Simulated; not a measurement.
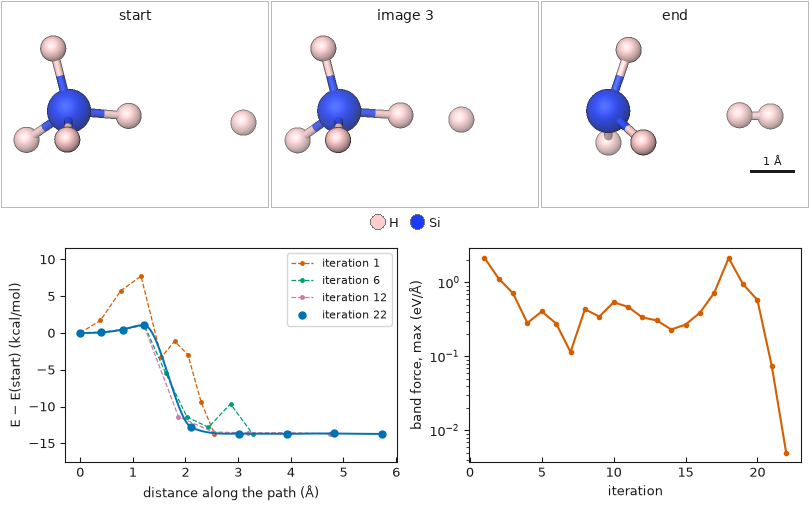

NEB run on SiH$_{5}$ (multiplicity 2), made up of SiH4 and H. Images are numbered from 0 (start) to 8 (end). The plot follows the band through its iterations. The picture is a ball-and-stick view, seen at a tilt.

Computed with UKS PBE-D4/def2-TZVP.

Input
```yaml
crystal:
  periodic: [false, false, false]
  atoms:
    - { symbol: H, position_ang: [-0.647939, -0.384435, -0.15404] }
    - { symbol: Si, position_ang: [0.619333, 0.354056, 0.129064] }
    - { symbol: H, position_ang: [-3.105603, -1.775405, -0.647153] }
    - { symbol: H, position_ang: [0.599364, 0.864823, 1.532092] }
    - { symbol: H, position_ang: [0.750669, 1.504478, -0.813815] }
    - { symbol: H, position_ang: [1.784276, -0.563516, -0.046148] }
magnetization:
  spin_polarized: true
  initial_magnetization: 1
basis:
  gaussian: { orbitals: def2-TZVP }
hamiltonian:
  xc: pbe
  dispersion: d4
neb:
  order_check: false
  images: 7
  f_tol: 0.05
  max_iterations: 60
  final_atoms:
    - { symbol: H, position_ang: [-1.5206951, -0.87982568, -0.32369902] }
    - { symbol: Si, position_ang: [1.21117253, 0.69808971, 0.25951696] }
    - { symbol: H, position_ang: [-2.16365947, -1.24516415, -0.46318769] }
    - { symbol: H, position_ang: [0.3814245, 0.7465911, 1.50233905] }
    - { symbol: H, position_ang: [0.52632014, 1.38974487, -0.87539439] }
    - { symbol: H, position_ang: [1.5655374, -0.70943485, -0.0995749] }
  initial_path:
    images:
      - { positions_ang: [[-0.647939, -0.384435, -0.15404], [0.619333, 0.354056, 0.129064], [-3.105603, -1.775405, -0.647153], [0.599364, 0.864823, 1.532092], [0.750669, 1.504478, -0.813815], [1.784276, -0.563516, -0.046148]] }
      - { positions_ang: [[-0.75702253, -0.44525528, -0.17452348], [0.59286007, 0.3389559, 0.12363035], [-2.809497, -1.60708049, -0.58673586], [0.5462499, 0.83409653, 1.52010497], [0.69727623, 1.47331962, -0.82485356], [1.73023333, -0.59403529, -0.05762241]] }
      - { positions_ang: [[-0.86610606, -0.50607555, -0.19500696], [0.56638713, 0.32385581, 0.11819669], [-2.51339101, -1.43875598, -0.52631873], [0.49313581, 0.80337006, 1.50811793], [0.64388347, 1.44216124, -0.83589211], [1.67619066, -0.62455458, -0.06909682]] }
      - { positions_ang: [[-0.97518959, -0.56689583, -0.21549044], [0.5399142, 0.30875571, 0.11276304], [-2.21728501, -1.27043147, -0.46590159], [0.44002171, 0.7726436, 1.4961309], [0.5904907, 1.41100287, -0.84693067], [1.622148, -0.65507387, -0.08057123]] }
      - { positions_ang: [[-1.08427312, -0.6277161, -0.23597393], [0.51344126, 0.29365561, 0.10732939], [-1.92117901, -1.10210696, -0.40548446], [0.38690761, 0.74191713, 1.48414386], [0.53709794, 1.37984449, -0.85796923], [1.56810533, -0.68559316, -0.09204564]] }
      - { positions_ang: [[-1.19337862, -0.69074349, -0.2579052], [0.68787408, 0.39476414, 0.14537628], [-1.98179913, -1.13787126, -0.41991027], [0.38553683, 0.74308562, 1.48869266], [0.53440349, 1.38231958, -0.86232552], [1.56746334, -0.69155358, -0.09392796]] }
      - { positions_ang: [[-1.30248411, -0.75377089, -0.27983648], [0.86230689, 0.49587266, 0.18342317], [-2.04241924, -1.17363556, -0.43433608], [0.38416606, 0.74425411, 1.49324146], [0.53170904, 1.38479468, -0.86668181], [1.56682136, -0.69751401, -0.09581027]] }
      - { positions_ang: [[-1.41158961, -0.81679828, -0.30176775], [1.03673971, 0.59698119, 0.22147007], [-2.10303935, -1.20939986, -0.44876188], [0.38279528, 0.74542261, 1.49779025], [0.52901459, 1.38726977, -0.8710381], [1.56617938, -0.70347443, -0.09769259]] }
      - { positions_ang: [[-1.5206951, -0.87982568, -0.32369902], [1.21117253, 0.69808971, 0.25951696], [-2.16365947, -1.24516415, -0.46318769], [0.3814245, 0.7465911, 1.50233905], [0.52632014, 1.38974487, -0.87539439], [1.5655374, -0.70943485, -0.0995749]] }
```

Command:
```bash
dft run input.yaml --threads 2 --pin off --max-ram 3072MiB --backend cpu --events-out ev --progress --plain --runs-dir out
```

Question: How did the profile develop, and is the result final?

Answer: The result is final at these settings. The band converged in 22 iterations. The largest component of the band force went from 2.2 to 0.005 eV/Å. The climbing image converged on the top of the path. Its vibrational analysis gives one imaginary mode (460i cm⁻¹), as a transition state must have. The first iteration put the highest image at 7.7 kcal/mol. The highest point, image 3, lies 1.1 kcal/mol above the start and 14.8 kcal/mol above the end; the end is at −13.7 kcal/mol relative to the start.

Limits of the set-up: the start holds two separate molecules, 2.9 Å apart at their closest, whose relative position is a soft coordinate.

Wall-clock times: PBE-D4/def2-TZVP vibrational analysis, 11 s; PBE-D4/def2-TZVP path search (6 atoms), 1.9 min. They ran on 2 threads of Arm Neoverse V1. This isn't a like-for-like benchmark. The hosts were shared, so the times are rough. The program was a development build.
